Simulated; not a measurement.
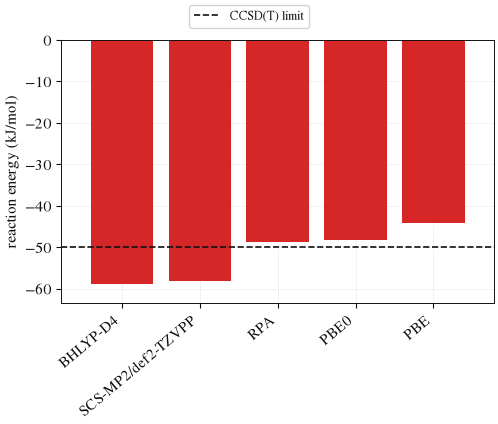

Electronic reaction energy of BGePH₆ ([BH2][GeH2][PH2]) + H₂S (S) → GePH₅S ([PH2][GeH2][SH]) + BH₃ (B) (SMILES in brackets) at several levels (functionals in def2-TZVPP unless a basis is named), isolated molecules at PBE0-D4 triple-zeta geometries, minima by their frequencies, no zero-point or thermal terms. The line is frozen-core CCSD(T) at the basis limit (MP2 extrapolated from triple and quadruple zeta, plus CCSD(T) less MP2 in a smaller set). RPA holds a correlation term that converges slowly with the basis, so part of the distance to the limit is basis error. No dispersion term is added to PBE0 and PBE. The distance of SCS-MP2/def2-TZVPP to the limit includes basis error.

**What range do the values span, the line included?**

From −58.9 kJ/mol (BHLYP-D4) to −44.1 kJ/mol (PBE).

**What do zero-point energy and temperature add?**

Zero-point change 2.1 kJ/mol; at 298.15 K and 1 bar the CCSD(T) limit plus thermal terms gives an enthalpy of reaction of −48.3 and a free energy of −42.8 kJ/mol (harmonic PBE0-D4 modes, ideal gas).

Known limits of this run: no scalar relativity up to krypton; outer-core shells are correlated without core-valence functions, which makes the correlated values less sure.
